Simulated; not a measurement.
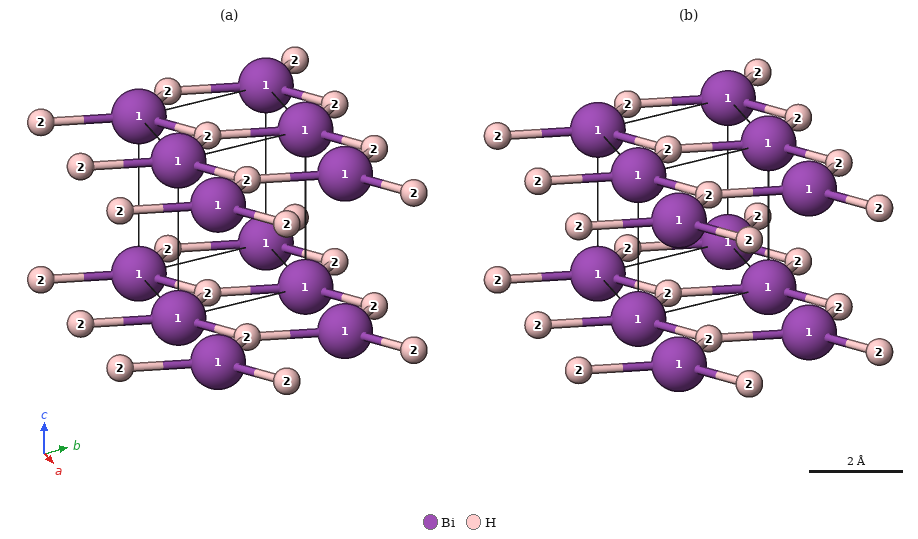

The structure of crystalline BiH (a generated structure, set up in P-6m2) (coarse preliminary run) before (left) and after (right) a relaxation, at one scale.

A ball-and-stick model of the cell of the calculation, repeated 2 × 1 × 1 with one cell outlined, seen slightly off an axis.

These are results of DFT PBE, scalar-relativistic, plane waves, PAW, not measurements.

Input file:
```yaml
crystal:
  lattice:
    - [3.7648636197, 0.0, 0.0]
    - [-1.8824318098, 3.2604675364, 0.0]
    - [0.0, 0.0, 3.5230626122]
  atoms:
    - { symbol: Bi, position: [0.0, 0.0, 0.0] }
    - { symbol: H, position: [0.6666666667, 0.3333333333, 0.0] }
basis:
  ecutwfc: 420
kpoints:
  mp_grid: { grid: [6, 6, 6] }
hamiltonian:
  xc: pbe
scf:
  occupations: { method: gaussian, width: 0.1 }
  lower_state_search: "off"
output:
  forces: true
  stress: true
  eigenvalues: true
relax:
  adjacent_minimum: "off"
  f_tol: 0.04
  max_steps: 70
  cell: { stress_tol: 0.4 }
```

Launched with:
```bash
dft run input.yaml --threads 1 --pin off --max-ram 2560MiB --backend cpu --events-out ev --progress --plain --runs-dir out
```

> Summarise the run.

The energy falls by 78.2 meV per cell of the calculation in 4 accepted moves (5 points after the start). All forces vanish by symmetry, so only the cell relaxes. The pressure goes from −0.67 to 0.04 GPa. At 1 point the geometry stayed and the basis and grid were re-selected for the new cell (energy shift of 0.4 meV per cell of the calculation at most each time). The atoms keep their places relative to the cell (all moves are under 0.005 Å). Cell: a = b 3.765 → 3.855 Å (+2.4 %), c 3.523 → 3.222 Å (−8.6 %). Volume −4.1 %. Near-neighbour distances that change, for instance: Bi1–H2 2.174 → 2.226 Å. The space group stays P-6m2 (No. 187). Cost: 10 s on 1 thread of Arm Neoverse V1, on a shared host, peak memory 0.29 GiB.
